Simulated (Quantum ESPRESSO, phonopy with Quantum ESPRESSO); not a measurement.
# Grüneisen parameters and expansion of PbS (Fm-3m), part 4 of 6

Aim: how the vibrations of PbS shift with volume, and the expansion that follows.

Quantum ESPRESSO 7.5; DFT LDA, scalar-relativistic, plane waves, GBRV ultrasoft pseudopotentials.

So far. Step 3 (Finding the static equilibrium): After the last step pw.x solved the final cell once more on a basis chosen for it, which moves the energy without moving the atoms. Step 4 (Self-consistent run): On a basis chosen for the relaxed cell the pressure is 0.017 GPa, small enough for phonons.

The database entry behind the starting cell differs from later determinations by our own check (about 0.1 % short), so it need not match the best structure at ambient conditions.

### Step 5. Forces on a displaced cell, k-mesh 6×6×6

System of this step: PbS. It takes space group Imm2 (No. 44, orthorhombic). The conventional cell has a = 8.260 Å, b = 11.681 Å, c = 8.260 Å, α = 90.00°, β = 90.00°, γ = 90.00°. Nearest to Pb lie 6 S at 2.91 to 2.93 Å. Nearest to Pb lie 6 S at 2.92 Å. Pb has 6 S at 2.92 Å nearest. Nearest to S lie 6 Pb at 2.92 Å. Farther neighbours and most contacts between anions are not listed.

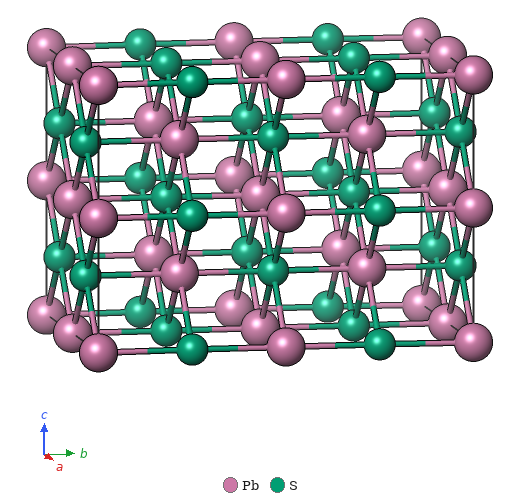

The cell of this step (lead pink, sulfur teal). Some periodic images of atoms are drawn too.

disp-00001.in reads:

```
 &control
    calculation='scf',
    prefix='x',
    outdir='./tmp',
    pseudo_dir='./pseudo',
    tprnfor=.true.,
    disk_io='none',
 /
 &system
    ibrav=0,
    nat=16,
    ntyp=2,
    ecutwfc=40.0,
    ecutrho=240.0,
    occupations='smearing',
    smearing='gaussian',
    degauss=0.002,
 /
 &electrons
    conv_thr=1.0d-11,
    mixing_beta=0.7,
    electron_maxstep=100,
 /
ATOMIC_SPECIES
 Pb    207.2000  Pb.upf
 S      32.0600  S.upf
CELL_PARAMETERS angstrom
     0.000000000    5.840624706    5.840624706
     5.840624706    0.000000000    5.840624706
     5.840624706    5.840624706    0.000000000
ATOMIC_POSITIONS crystal
 Pb     0.002421340   0.000000000   0.000000000
 Pb     0.500000000   0.000000000   0.000000000
 Pb     0.000000000   0.500000000   0.000000000
 Pb     0.500000000   0.500000000   0.000000000
 Pb     0.000000000   0.000000000   0.500000000
 Pb     0.500000000   0.000000000   0.500000000
 Pb     0.000000000   0.500000000   0.500000000
 Pb     0.500000000   0.500000000   0.500000000
 S      0.250000000   0.250000000   0.250000000
 S      0.750000000   0.250000000   0.250000000
 S      0.250000000   0.750000000   0.250000000
 S      0.750000000   0.750000000   0.250000000
 S      0.250000000   0.250000000   0.750000000
 S      0.750000000   0.250000000   0.750000000
 S      0.250000000   0.750000000   0.750000000
 S      0.750000000   0.750000000   0.750000000
K_POINTS automatic
 6 6 6 0 0 0
```

Run with:

```
> OMP_NUM_THREADS=1 mpirun -n 4 pw.x -nk 4 -in disp-00001.in > disp-00001.out
```

The program printed:

```text
[banner, memory and clock lines left out]
Program PWSCF v.7.5

     Message from routine setup:
     using ibrav=0 with symmetry is DISCOURAGED, use correct ibrav instead

     G-vector sticks info

     bravais-lattice index     =            0
     lattice parameter (alat)  =      15.6089  a.u.
     unit-cell volume          =    2689.0848 (a.u.)^3
     number of atoms/cell      =           16
     number of atomic types    =            2
     number of electrons       =       160.00
     number of Kohn-Sham states=           96
     kinetic-energy cutoff     =      40.0000  Ry
     charge density cutoff     =     240.0000  Ry
     scf convergence threshold =      1.0E-11
     mixing beta               =       0.7000
     number of iterations used =            8  plain     mixing
     Exchange-correlation=  SLA  PZ   NOGX NOGC
                           (   1   1   0   0   0   0   0)

     celldm(1)=  15.608931  celldm(2)=   0.000000  celldm(3)=   0.000000
     celldm(4)=   0.000000  celldm(5)=   0.000000  celldm(6)=   0.000000

     crystal axes: (cart. coord. in units of alat)
               a(1) = (   0.000000   0.707107   0.707107 )
               a(2) = (   0.707107   0.000000   0.707107 )
               a(3) = (   0.707107   0.707107   0.000000 )

     reciprocal axes: (cart. coord. in units 2 pi/alat)
               b(1) = ( -0.707107  0.707107  0.707107 )
               b(2) = (  0.707107 -0.707107  0.707107 )
               b(3) = (  0.707107  0.707107 -0.707107 )

     PseudoPot. # 1 for Pb read from file:
     ./pseudo/Pb.upf
     Pseudo is Ultrasoft + core correction, Zval = 14.0
     Using radial grid of  899 points,  6 beta functions with:
                l(1) =   0
                l(2) =   0
                l(3) =   1
                l(4) =   1
                l(5) =   2
                l(6) =   2
     Q(r) pseudized with  6 coefficients,  rinner =    1.000   1.000   1.000
                                                       1.000   1.000

     PseudoPot. # 2 for S  read from file:
     ./pseudo/S.upf
     Pseudo is Ultrasoft + core correction, Zval =  6.0
     Using radial grid of  907 points,  6 beta functions with:
                l(1) =   0
                l(2) =   0
                l(3) =   1
                l(4) =   1
                l(5) =   2
                l(6) =   2
     Q(r) pseudized with  8 coefficients,  rinner =    1.300   1.300   1.300
                                                       1.300   1.300

     atomic species   valence    mass     pseudopotential
     Pb               14.00   207.20000     Pb( 1.00)
     S                 6.00    32.06000     S ( 1.00)

      4 Sym. Ops. (no inversion) found

   Cartesian axes

     site n.     atom                  positions (alat units)
         1        Pb     tau(   1) = (   0.0000000   0.0017121   0.0017121  )
         2        Pb     tau(   2) = (   0.0000000   0.3535534   0.3535534  )
         3        Pb     tau(   3) = (   0.3535534   0.0000000   0.3535534  )
         4        Pb     tau(   4) = (   0.3535534   0.3535534   0.7071068  )
         5        Pb     tau(   5) = (   0.3535534   0.3535534   0.0000000  )
         6        Pb     tau(   6) = (   0.3535534   0.7071068   0.3535534  )
         7        Pb     tau(   7) = (   0.7071068   0.3535534   0.3535534  )
         8        Pb     tau(   8) = (   0.7071068   0.7071068   0.7071068  )
         9        S      tau(   9) = (   0.3535534   0.3535534   0.3535534  )
        10        S      tau(  10) = (   0.3535534   0.7071068   0.7071068  )
        11        S      tau(  11) = (   0.7071068   0.3535534   0.7071068  )
        12        S      tau(  12) = (   0.7071068   0.7071068   1.0606602  )
        13        S      tau(  13) = (   0.7071068   0.7071068   0.3535534  )
        14        S      tau(  14) = (   0.7071068   1.0606602   0.7071068  )
        15        S      tau(  15) = (   1.0606602   0.7071068   0.7071068  )
        16        S      tau(  16) = (   1.0606602   1.0606602   1.0606602  )

     number of k points=    46  Gaussian smearing, width (Ry)=  0.0020
                       cart. coord. in units 2pi/alat
        k(    1) = (   0.0000000   0.0000000   0.0000000), wk =   0.0092593
        k(    2) = (   0.1178511   0.1178511  -0.1178511), wk =   0.0370370
        k(    3) = (   0.2357023   0.2357023  -0.2357023), wk =   0.0370370
        k(    4) = (  -0.3535534  -0.3535534   0.3535534), wk =   0.0185185
        k(    5) = (   0.2357023   0.0000000  -0.0000000), wk =   0.0185185
        k(    6) = (   0.3535534   0.1178511  -0.1178511), wk =   0.0370370
        k(    7) = (  -0.2357023  -0.4714045   0.4714045), wk =   0.0370370
        k(    8) = (  -0.1178511  -0.3535534   0.3535534), wk =   0.0370370
        k(    9) = (   0.0000000  -0.2357023   0.2357023), wk =   0.0185185
        k(   10) = (   0.4714045   0.0000000  -0.0000000), wk =   0.0185185
        k(   11) = (  -0.1178511  -0.5892557   0.5892557), wk =   0.0370370
        k(   12) = (  -0.0000000  -0.4714045   0.4714045), wk =   0.0185185
        k(   13) = (  -0.7071068   0.0000000   0.0000000), wk =   0.0092593
        k(   14) = (  -0.2357023  -0.4714045   0.7071068), wk =   0.0740741
        k(   15) = (  -0.1178511  -0.3535534   0.5892557), wk =   0.0740741
        k(   16) = (  -0.7071068   0.2357023   0.0000000), wk =   0.0370370
[...]
k(   39) = (  -0.4714045  -0.2357023  -0.7071068), wk =   0.0740741
        k(   40) = (   0.7071068   0.4714045  -0.2357023), wk =   0.0370370
        k(   41) = (  -0.7071068   0.4714045   0.2357023), wk =   0.0370370
        k(   42) = (  -0.3535534  -0.1178511  -0.5892557), wk =   0.0370370
        k(   43) = (   0.3535534   0.1178511  -0.5892557), wk =   0.0370370
        k(   44) = (  -0.5892557   0.3535534   0.1178511), wk =   0.0740741
        k(   45) = (   0.2357023  -0.7071068   0.0000000), wk =   0.0370370
        k(   46) = (  -0.0000000  -0.2357023  -0.7071068), wk =   0.0370370

     Dense  grid:   168807 G-vectors     FFT dimensions: (  80,  80,  80)

     Smooth grid:    91881 G-vectors     FFT dimensions: (  64,  64,  64)

     Check: negative core charge=   -0.000005

     Initial potential from superposition of free atoms

     starting charge     159.9854, renormalised to     160.0000

     negative rho (up, down):  1.320E-01 0.000E+00
     Starting wfcs are  104 randomized atomic wfcs

     per-process dynamical memory:   359.3 Mb

     Self-consistent Calculation

     iteration #  1     ecut=    40.00 Ry     beta= 0.70
     Davidson diagonalization with overlap
[...]
End of self-consistent calculation

          k = 0.0000 0.0000 0.0000 ( 11575 PWs)   bands (ev):

    -7.9343  -7.9343  -7.9342  -7.7746  -7.7746  -7.7746  -7.7735  -7.7734
    -7.7734  -7.7734  -7.7734  -7.7734  -7.7734  -7.7733  -7.7422  -7.7422
    -7.7422  -7.7405  -7.7405  -7.7405  -7.7404  -7.7332  -7.7332  -7.7015
    -7.7015  -7.7015  -7.6843  -7.6843  -7.6843  -7.6843  -7.6843  -7.6842
    -7.6842  -7.6842  -7.6670  -7.6670  -7.6669  -7.6669  -7.6669  -7.6669
    -4.9400  -3.5251  -3.5251  -3.5248  -3.5247  -2.9999  -2.9998  -2.9997
    -0.1819  -0.1817  -0.1817  -0.1816   1.6560   1.6561   1.6561   3.0193
     3.4176   3.4176   3.4180   5.3097   5.3099   5.3099   5.3099   5.3101
     5.3102   6.6856   6.6861   6.6861   7.1357   7.1357   7.1357   7.1358
     7.1358   7.1359   7.1360   7.1362   9.1011   9.1014   9.1020   9.1020
     9.1603   9.1605   9.1607   9.1611  10.7929  10.7930  10.7930  10.7930
    10.7931  10.7932  10.7934  10.7934  12.6046  12.6047  12.6047  14.2683

          k = 0.1179 0.1179-0.1179 ( 11476 PWs)   bands (ev):

    -7.9231  -7.9230  -7.9229  -7.7823  -7.7821  -7.7820  -7.7708  -7.7708
    -7.7707  -7.7707  -7.7707  -7.7682  -7.7682  -7.7682  -7.7418  -7.7406
    -7.7406  -7.7404  -7.7380  -7.7380  -7.7380  -7.7336  -7.7336  -7.7053
    -7.7053  -7.7053  -7.6907  -7.6907  -7.6906  -7.6880  -7.6880  -7.6836
[...]
k = 0.2357 0.2357-0.2357 ( 11543 PWs)   bands (ev):

[...]
k =-0.3536-0.3536 0.3536 ( 11480 PWs)   bands (ev):

[...]
k = 0.2357 0.0000-0.0000 ( 11490 PWs)   bands (ev):

[...]
k = 0.3536 0.1179-0.1179 ( 11504 PWs)   bands (ev):

[...]
k =-0.2357-0.4714 0.4714 ( 11471 PWs)   bands (ev):

[...]
k =-0.1179-0.3536 0.3536 ( 11495 PWs)   bands (ev):

[...]
k = 0.0000-0.2357 0.2357 ( 11496 PWs)   bands (ev):

[...]
k = 0.4714 0.0000-0.0000 ( 11478 PWs)   bands (ev):

[...]
k =-0.1179-0.5893 0.5893 ( 11478 PWs)   bands (ev):

[...]
k =-0.0000-0.4714 0.4714 ( 11466 PWs)   bands (ev):

[...]
k =-0.7071 0.0000 0.0000 ( 11462 PWs)   bands (ev):

[...]
k =-0.2357-0.4714 0.7071 ( 11489 PWs)   bands (ev):

[...]
k =-0.1179-0.3536 0.5893 ( 11506 PWs)   bands (ev):

[...]
k =-0.7071 0.2357 0.0000 ( 11494 PWs)   bands (ev):

[...]
k = 0.1179 0.1179 0.1179 ( 11476 PWs)   bands (ev):

[...]
k = 0.2357 0.2357 0.2357 ( 11543 PWs)   bands (ev):

[...]
k =-0.3536-0.3536-0.3536 ( 11480 PWs)   bands (ev):

[...]
k =-0.0000 0.2357 0.0000 ( 11490 PWs)   bands (ev):

[...]
k = 0.1179 0.3536 0.1179 ( 11504 PWs)   bands (ev):

[...]
k =-0.1179-0.3536 0.1179 ( 11504 PWs)   bands (ev):

[...]
k =-0.3536-0.1179-0.1179 ( 11504 PWs)   bands (ev):

[...]
k =-0.4714-0.2357-0.4714 ( 11471 PWs)   bands (ev):

[...]
k = 0.4714 0.2357-0.4714 ( 11471 PWs)   bands (ev):

[...]
k = 0.2357 0.4714 0.4714 ( 11471 PWs)   bands (ev):

[...]
k =-0.3536-0.1179-0.3536 ( 11495 PWs)   bands (ev):

[...]
k = 0.3536 0.1179-0.3536 ( 11495 PWs)   bands (ev):

[...]
k = 0.1179 0.3536 0.3536 ( 11495 PWs)   bands (ev):

[...]
k =-0.2357-0.0000-0.2357 ( 11496 PWs)   bands (ev):

[...]
k = 0.0000 0.2357 0.2357 ( 11496 PWs)   bands (ev):

[...]
k =-0.0000 0.4714 0.0000 ( 11478 PWs)   bands (ev):

[...]
k =-0.5893-0.1179-0.5893 ( 11478 PWs)   bands (ev):

[...]
k = 0.5893 0.1179-0.5893 ( 11478 PWs)   bands (ev):

[...]
k = 0.1179 0.5893 0.5893 ( 11478 PWs)   bands (ev):

[...]
k =-0.4714-0.0000-0.4714 ( 11466 PWs)   bands (ev):

[...]
k = 0.0000 0.4714 0.4714 ( 11466 PWs)   bands (ev):

[...]
k =-0.0000-0.7071 0.0000 ( 11462 PWs)   bands (ev):

[...]
k =-0.4714-0.2357-0.7071 ( 11489 PWs)   bands (ev):

[...]
k = 0.7071 0.4714-0.2357 ( 11489 PWs)   bands (ev):

[...]
k =-0.7071 0.4714 0.2357 ( 11489 PWs)   bands (ev):

[...]
k =-0.3536-0.1179-0.5893 ( 11506 PWs)   bands (ev):

[...]
k = 0.3536 0.1179-0.5893 ( 11506 PWs)   bands (ev):

[...]
k =-0.5893 0.3536 0.1179 ( 11506 PWs)   bands (ev):

[...]
k = 0.2357-0.7071 0.0000 ( 11494 PWs)   bands (ev):

[...]
k =-0.0000-0.2357-0.7071 ( 11494 PWs)   bands (ev):

[...]
-7.7000  -7.6997  -7.6996  -7.6996  -7.6876  -7.6876  -7.6727  -7.6726
    -4.0997  -4.0934  -3.9021  -3.9018  -3.2816  -3.2813  -3.0393  -3.0385
     0.4618   0.4619   0.6375   0.6377   0.9377   0.9378   1.4187   1.4206
     4.3389   4.3441   4.6149   4.6150   4.7946   4.7992   5.4641   5.4641
     5.8241   5.8281   6.0377   6.0381   6.3296   6.3309   6.8632   6.8633
     7.3692   7.3704   7.9210   7.9211   7.9554   7.9562   8.0599   8.0600
    10.5442  10.5443  10.6544  10.6544  10.9135  10.9138  11.1853  11.1886
    11.7392  11.7392  12.3134  12.3135  13.0689  13.0705  13.0894  13.0910

     the Fermi energy is     9.1311 ev

!    total energy              =   -1505.58850337 Ry
     estimated scf accuracy    <          4.1E-12 Ry
     smearing contrib. (-TS)   =      -0.00001289 Ry
     internal energy E=F+TS    =   -1505.58849048 Ry

     The total energy is F=E-TS. E is the sum of the following terms:
     one-electron contribution =    -274.32701859 Ry
     hartree contribution      =     244.79283771 Ry
     xc contribution           =    -572.37657452 Ry
     ewald contribution        =    -903.67773508 Ry

     convergence has been achieved in  16 iterations

     negative rho (up, down):  1.288E-01 0.000E+00

     Forces acting on atoms (cartesian axes, Ry/au):

     atom    1 type  1   force =    -0.00000000   -0.00172903   -0.00172903
     atom    2 type  1   force =     0.00000000    0.00078532    0.00078532
     atom    3 type  1   force =     0.00061028    0.00000001    0.00017494
     atom    4 type  1   force =    -0.00061028    0.00017494    0.00000001
     atom    5 type  1   force =     0.00061028    0.00017494    0.00000001
     atom    6 type  1   force =    -0.00061028    0.00000001    0.00017494
     atom    7 type  1   force =    -0.00000000   -0.00043569   -0.00043569
     atom    8 type  1   force =    -0.00000000    0.00081588    0.00081588
     atom    9 type  2   force =    -0.00000045   -0.00006710   -0.00006710
     atom   10 type  2   force =    -0.00000247    0.00003227    0.00003227
     atom   11 type  2   force =    -0.00000000    0.00013503    0.00003285
     atom   12 type  2   force =    -0.00000000    0.00003129    0.00008412
     atom   13 type  2   force =    -0.00000000    0.00003285    0.00013503
     atom   14 type  2   force =    -0.00000000    0.00008412    0.00003129
     atom   15 type  2   force =     0.00000247    0.00003227    0.00003227
     atom   16 type  2   force =     0.00000045   -0.00006710   -0.00006710

     Total force =     0.003258     Total SCF correction =     0.000008
     Message from routine punch:
     Nothing written, as per user request (disk_io='none')
```

Elapsed: 15 min, on 4 MPI ranks of Arm Neoverse V2, shared host; 59 min of CPU time.

This step gave:

- gap on the k-mesh: 0.05830 eV

### Step 6. Forces on a displaced cell, k-mesh 6×6×6 (run 2)

One atom (for the harmonic constants) or a pair of atoms (for the cubic ones) is moved by a few hundredths of an ångström; the forces on all atoms give a column of force constants. The threshold is tight because the forces are small.

disp-00002.in, as its differences from disp-00001.in of step 5:

```diff
@@ -31,3 +31,3 @@
 ATOMIC_POSITIONS crystal
- Pb     0.002421340   0.000000000   0.000000000
+ Pb     0.000000000   0.000000000   0.000000000
  Pb     0.500000000   0.000000000   0.000000000
@@ -39,3 +39,3 @@
  Pb     0.500000000   0.500000000   0.500000000
- S      0.250000000   0.250000000   0.250000000
+ S      0.252421340   0.250000000   0.250000000
  S      0.750000000   0.250000000   0.250000000
```

Run with:

```
> OMP_NUM_THREADS=1 mpirun -n 4 pw.x -nk 4 -in disp-00002.in > disp-00002.out
```

The program printed:

```text
[banner, memory and clock lines left out]
Program PWSCF v.7.5

     Message from routine setup:
     using ibrav=0 with symmetry is DISCOURAGED, use correct ibrav instead

     G-vector sticks info

     bravais-lattice index     =            0
     lattice parameter (alat)  =      15.6089  a.u.
     unit-cell volume          =    2689.0848 (a.u.)^3
     number of atoms/cell      =           16
     number of atomic types    =            2
[...]
atom    2 type  1   force =    -0.00000129    0.00003184    0.00003184
     atom    3 type  1   force =    -0.00000000    0.00008484    0.00003192
[...]
atom   15 type  2   force =     0.00000000   -0.00012739   -0.00012739
     atom   16 type  2   force =    -0.00000000    0.00124896    0.00124896

     Total force =     0.003150     Total SCF correction =     0.000011
     Message from routine punch:
     Nothing written, as per user request (disk_io='none')
[key lines of the parts left out:]
!    total energy              =   -1505.58849358 Ry
the Fermi energy is     9.1311 ev
convergence has been achieved in  20 iterations
```

Run time: 16 min. Hardware: 4 MPI ranks; 63 min of CPU time.

### Step 7. Lattice dynamics at this volume, k-mesh 12×12×12, supercell k mesh 6×6×6

This step: DFT LDA, scalar-relativistic, plane waves, GBRV ultrasoft pseudopotentials (phonopy with Quantum ESPRESSO 4.10.0 / 7.5).

Wall time 16 min (8 threads).

Numbers from this step:

```
point group                              : m-3m
highest frequency                        : 238.5 cm⁻¹
Debye temperature from the second moment : 234 K
lowest frequency on the path             : 0 cm⁻¹
zero-point energy                        : 0.04202 eV/cell
Γ frequencies                            : 0, 0, 0, 61.85, 61.85, 61.85 cm⁻¹ (negative: imaginary)
```

Phonopy, no LO-TO term. The phonon branches at the labelled points (cm⁻¹):

```csv
point,branch 1,branch 2,branch 3,branch 4,branch 5,branch 6
Γ,0,0,0,62,62,62
X,41,41,62,86,110,110
U,46,68,71,146,146,162
jump to K,46,68,71,146,146,162
Γ,0,0,0,62,62,62
L,56,56,109,205,205,238
W,59,65,65,150,150,156
X,41,41,62,86,110,110
```

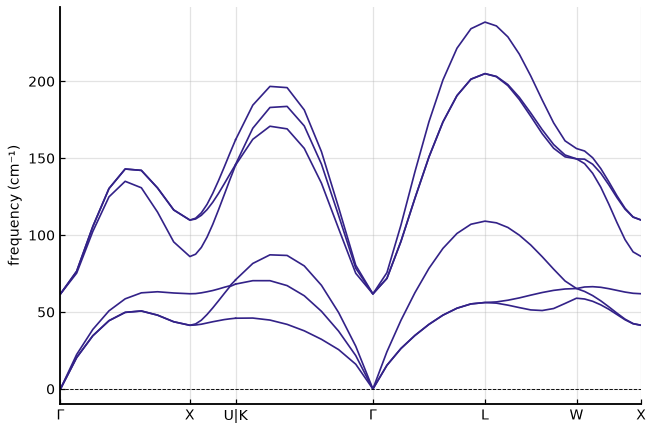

Phonon branches along the path.

Harmonic. Thermo, by row:

```csv
T (K),F_vib (meV/atom),S (J/mol-atom/K),C_V (J/mol-atom/K)
0,21.01,0,0
50,19.53,8.197,12.31
100,12.27,19.4,19.61
150,-0.1,27.93,22.23
200,-16.34,34.5,23.34
250,-35.63,39.77,23.89
300,-57.41,44.15,24.2
350,-81.28,47.9,24.39
400,-107,51.17,24.52
450,-134.2,54.06,24.6
500,-162.9,56.66,24.67
550,-192.9,59.01,24.71
600,-224.1,61.16,24.75
650,-256.3,63.14,24.78
700,-289.5,64.98,24.8
750,-323.6,66.69,24.82
800,-358.6,68.29,24.83
850,-394.4,69.8,24.84
900,-430.9,71.22,24.85
950,-468.2,72.56,24.86
1000,-506.1,73.84,24.87
```

The modes has structure finer than the step of the table below, so its rows give means over 10 cm⁻¹, whole bins alone (the curve runs from -10 to 255 cm⁻¹). Peaks (cm⁻¹: height): Pb 49.9: 0.111; S 166.4: 0.0494, 176.4: 0.0508.

Phonopy on the run's constants, 17x17x17 mesh, Gaussian sigma 2.0 cm⁻¹. Table of modes by wavenumber; means over each step; values in 1/cm⁻¹/cell:

```csv
wavenumber (cm⁻¹),Pb,S
0,5.2e-5,6.7e-6
10,1.8e-4,1.5e-5
20,0.00156,7.9e-5
30,0.00632,9.7e-5
40,0.0300,2.0e-4
50,0.0935,4.1e-4
60,0.0633,2.1e-4
70,0.0383,6.7e-4
80,0.0269,5.5e-4
90,0.0244,0.00211
100,0.0123,0.00287
110,0.00234,0.00549
120,1.3e-4,0.00969
130,1.6e-4,0.0175
140,1.6e-4,0.0267
150,1.5e-4,0.0376
160,1.1e-4,0.0446
170,7.1e-5,0.0437
180,5.1e-5,0.0417
190,2.2e-5,0.0311
200,3.9e-6,0.0173
210,0,0.00812
220,0,0.00570
230,0,0.00315
240,0,5.4e-4
```

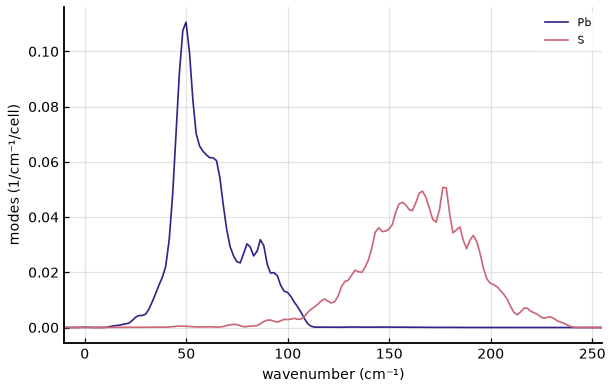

Modes, plotted against wavenumber.

No LO-TO term. The modes at Γ (shares of kinetic energy by element, %):

```csv
mode,frequency (cm⁻¹),symmetry,Pb %,S %
1,0.0,T1u,87,13
2,0.0,T1u,87,13
3,0.0,T1u,87,13
4,61.9,T1u,13,87
5,61.9,T1u,13,87
6,61.9,T1u,13,87
```

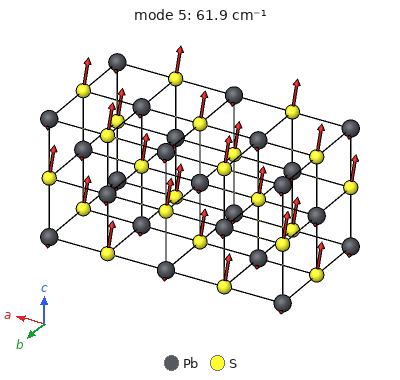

Displacement patterns of mode 5 at Γ; arrows are exaggerated. 2×1×1 conventional cells are drawn. Some periodic images of atoms are drawn too.

No mode is imaginary beyond numerical noise along the path.

The time given is that of the 2 pw.x runs on displaced cells behind this step.

(Part 4 of 6 ends here.)

[Logs are printed without paths, hosts, clocks, repeated set-up lines and the standing remarks that a program may print on its own settings, such as how far it seeks lower states.]

[Hosts, paths, dates, database ids (printed as entryN), source tags and the programs' standing remarks are cut or masked in the printed files.]

[A step with changed settings may run another functional than the one named; its input shows which.]

[Of the runs on displaced cells, only some may be shown.]
